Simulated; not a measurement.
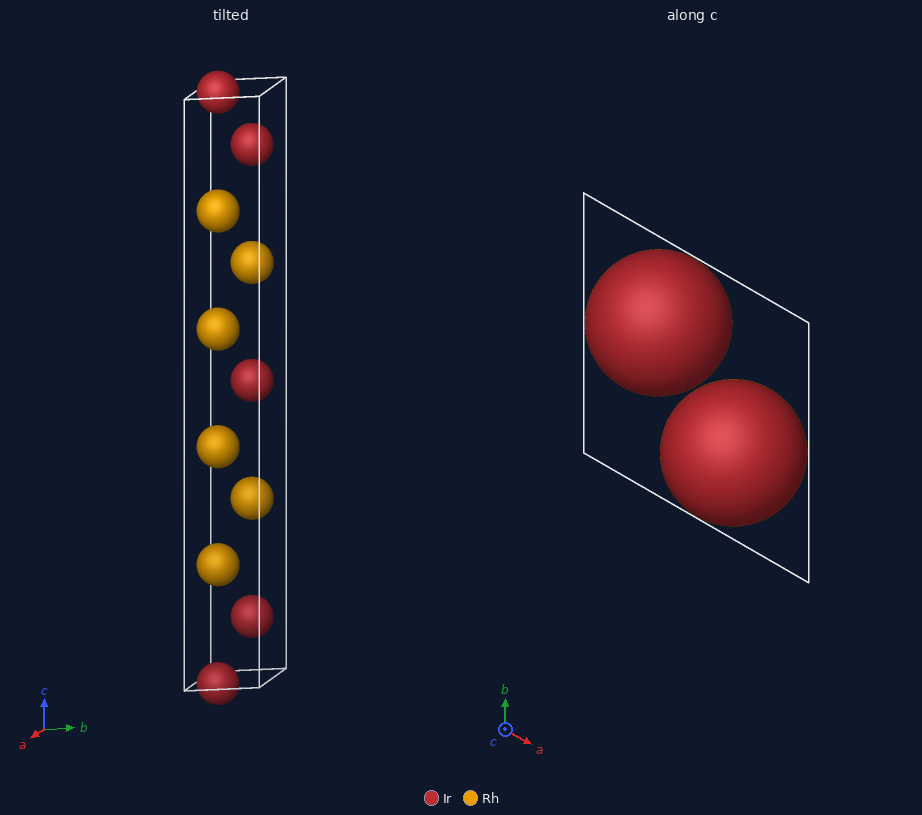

A spheres-only rendering, viewed slightly off an axis and along the c axis. The outline marks the conventional unit cell.

Ir₂Rh₃, space group P-6m2 (No. 187), a = 2.735 Å, b = 2.735 Å, c = 22.052 Å, α = 90.00°, β = 90.00°, γ = 120.00°. The model was built from a structure type filled with these elements by a generator (whether the compound takes this form wasn't checked). Earlier steps of the study may have refined or changed the cell and positions. The program was used for an electronic-structure calculation on it.

This one geometry was computed with an electronic-structure code (DFT, plane waves, PAW) at three levels of theory: PBE, PBEsol and r2SCAN.

Which level gives the highest pressure at this volume, and what does that say about its equilibrium volume?

Highest: PBE (0.0 GPa), which points to the largest equilibrium volume. Lowest, with the smallest volume: PBEsol (-10.7 GPa). Levels within 0.5 GPa of each other can't be told apart.

How does the band gap change with the level of theory?

All levels give a metal.

Collect the results in a table.

| level | cutoff (eV) | k-mesh of the run's cell | gap (eV) | pressure (GPa) |
| --- | --- | --- | --- | --- |
| PBE | 420 | 18×18×2 | metal | 0.0 |
| PBEsol | 420 | 18×18×2 | metal | -10.7 |
| r2SCAN | 500 | 18×18×2 | metal | -6.7 |

Gaps are taken on the k-mesh, the band path or extra points of each run.

Wall time of the runs with 10 atoms in the input: PBE single point, 2.3 min; PBEsol single point, 2.8 min; r2SCAN single point, 4.7 min. They ran on 4 threads of AMD EPYC 7R43 (Zen 3). Launch command: `dft run input.yaml --threads 4 --pin off --max-ram 8192MiB --backend cpu --events-out ev --progress --plain --runs-dir out`. This isn't a like-for-like benchmark. The hosts were shared, and the program was a development build.
